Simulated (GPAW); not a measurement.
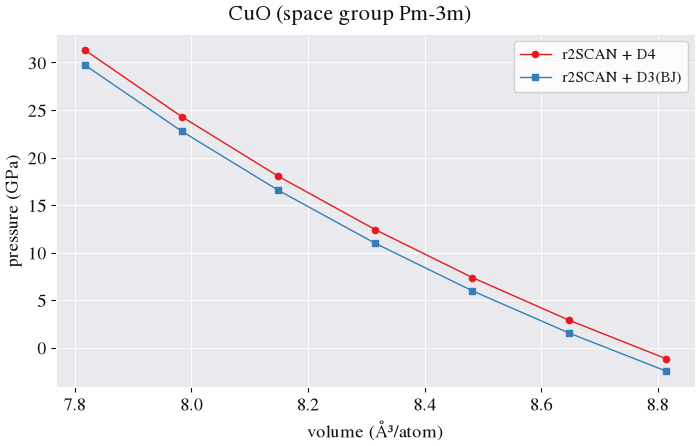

The figure shows the pressure against volume, with one curve for each functional, for CuO (space group Pm-3m).

Method: PAW DFT in plane waves, on a grid or in atomic orbitals, no spin polarisation; energies at scaled volumes of the given cell, shape and fractions fixed, counted from the fit's minimum, third-order Birch-Murnaghan fit (GPAW 26.7.0). All runs: no spin polarisation.

```tsv
setting	value
k mesh	8×8×8
occupations	Fermi–Dirac
smearing width	0.05 eV
potentials	GPAW PAW data sets (gpaw data 1.2.1)
wave cutoff	800 eV
```

> Order the curves by fitted equilibrium volume, smallest first.

r2SCAN + D3(BJ) 8.748, r2SCAN + D4 8.804 Å³/atom.

> Order the curves by fitted bulk modulus, smallest first.

r2SCAN + D4 205.1, r2SCAN + D3(BJ) 209.1 GPa.

> For r2SCAN + D4: what does the pressure do across the range?

It falls from 31.33 GPa at volume 7.8167 Å³/atom to −1.18 GPa at 8.8145 Å³/atom, and changes sign near 8.77 Å³/atom.

Limits of the calculation: the fit and the printed pressures don't fully agree, or the minimum lies near the end of the range.

Wall times with 2 atoms in the input: r2SCAN+D3(BJ) equation of state, 7.4 min; r2SCAN+D4 equation of state, 9.7 min. They ran on one thread of Intel Xeon Platinum 8259CL (Skylake/Cascade Lake). The times give a sense of scale, and aren't a controlled comparison. The hosts were shared with other jobs.
